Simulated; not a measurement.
## Electronic structure of GaFe$_{2}$ in real space

Input file:

```
crystal:
  lattice:
    - [4.8846729872, 0.0, 0.0]
    - [0.0, 4.8846729872, 0.0]
    - [0.0, 0.0, 4.2903272123]
  atoms:
    - { symbol: Ga, position: [0.5, 0.5, 0.0] }
    - { symbol: Ga, position: [0.0, 0.0, 0.5] }
    - { symbol: Fe, position: [0.1650194423, 0.8349805577, 0.0], spin: 2.86 }
    - { symbol: Fe, position: [0.8349805577, 0.1650194423, 0.0], spin: 2.86 }
    - { symbol: Fe, position: [0.3349805577, 0.3349805577, 0.5], spin: 2.86 }
    - { symbol: Fe, position: [0.6650194423, 0.6650194423, 0.5], spin: 2.86 }
basis:
  ecutwfc: 420
kpoints:
  mp_grid: { grid: [8, 8, 10] }
  band_path:
    path:
      - [[0.0, 0.0, 0.0], [0.0, 0.5, 0.0], [0.5, 0.5, 0.0], [0.0, 0.0, 0.0], [0.0, 0.0, 0.5], [0.0, 0.5, 0.5], [0.5, 0.5, 0.5], [0.0, 0.0, 0.5]]
      - [[0.0, 0.5, 0.0], [0.0, 0.5, 0.5]]
      - [[0.5, 0.5, 0.0], [0.5, 0.5, 0.5]]
    npoints: 14
hamiltonian:
  xc: pbe
scf:
  occupations: { method: gaussian, width: 0.1 }
  n_extra_bands: 15
output:
  forces: true
  stress: true
  eigenvalues: true
  populations: true
  dos: { projected: true, de: 0.02, nscf_kmesh: { grid: [10, 10, 12] } }
  bader: true
  write_density: true
  write_potential: true
  elf: true
  volumetric_format: npy
magnetization:
  spin_polarized: true
checkpoint:
  read: start.run
  write: ck
  compress: false
  write_wavefunctions: false
  write_every: 100000
```

Launched as:

```sh
dft run input.yaml --threads 1 --pin off --max-ram 2560MiB --backend cpu --events-out ev --progress --plain --runs-dir out
```

Below, planes, directions and counts refer to the conventional cell (a = 4.88 Å, b = 4.88 Å, c = 4.29 Å, α = 90.00°, β = 90.00°, γ = 90.00°).

Space group P4₂/mnm; a structure generated by program, which may or may not match a known phase; spin-polarised.

These are results of an electronic-structure code, DFT PBE, scalar-relativistic, plane waves, PAW, not measurements.

The density is the valence pseudo-density of a PAW calculation; it isn't the true density close to the nuclei.

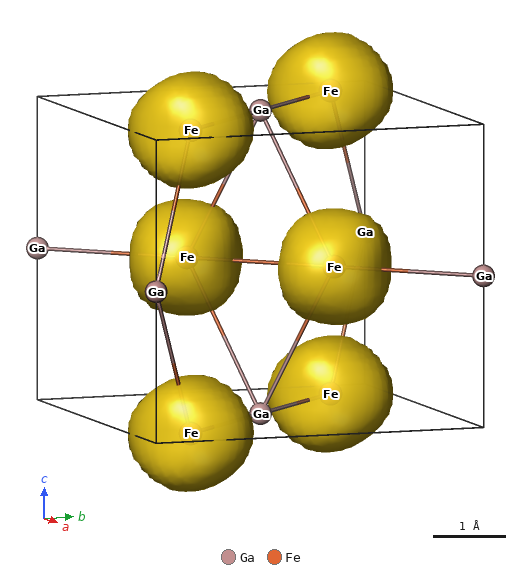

Figure 1. Isosurface of the magnetisation density (up minus down) at +0.2 e/Å³ (yellow), seen slightly off an axis. Sticks mark near contacts.

> Where is the spin, and how is it ordered?

The spin density sits on Fe: +2.6 μB (×4) in one cell of 6 atoms, with smaller moments on other sites: Ga (up to −0.07 μB): parallel moments (a ferromagnetic arrangement) in this solution. The cell of the calculation (6 atoms) carries 10.3 μB of net spin moment.

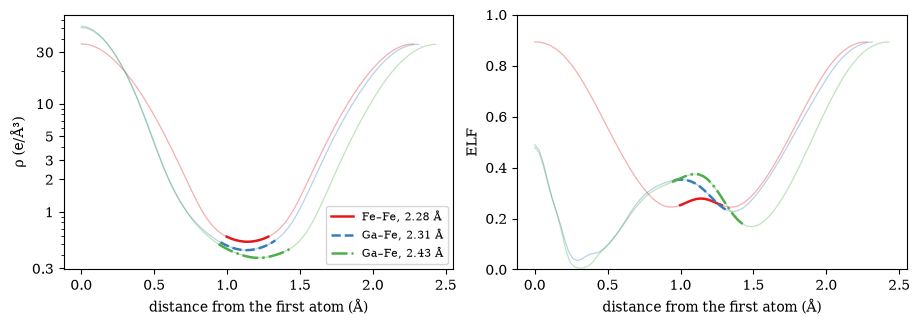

Figure 2. Valence electron density and ELF along straight lines between neighbouring atoms. Thin, pale parts lie inside the atomic spheres.

> What can be read from the curves?

Fe–Fe (2.28 Å): ρ at the midpoint is about 0.53 e/Å³; the ELF is about 0.30 at the midpoint (no localised pair shows between them).
Ga–Fe (2.31 Å): ρ at the midpoint is about 0.44 e/Å³; the ELF is about 0.30 at the midpoint.
Ga–Fe (2.43 Å): ρ is about 0.38 e/Å³ halfway; the ELF is about 0.35 at the midpoint.

> Does the calculation make it a metal, or give it a gap?

It is gapless in this calculation (a metal or semimetal).

> How much charge does the calculation move between the atoms?

Electrons move from Fe towards Ga. Bader charges: Ga −0.31 and Fe +0.15 e.

The run behind this (6 atoms in its input, 2 SCF iterations) took 7.2 min (wall time) on one thread of Intel Xeon at 2.5 GHz (Skylake/Cascade Lake), with a peak memory of 0.98 GiB. The host was shared, so the time is rough. The program was a development build.
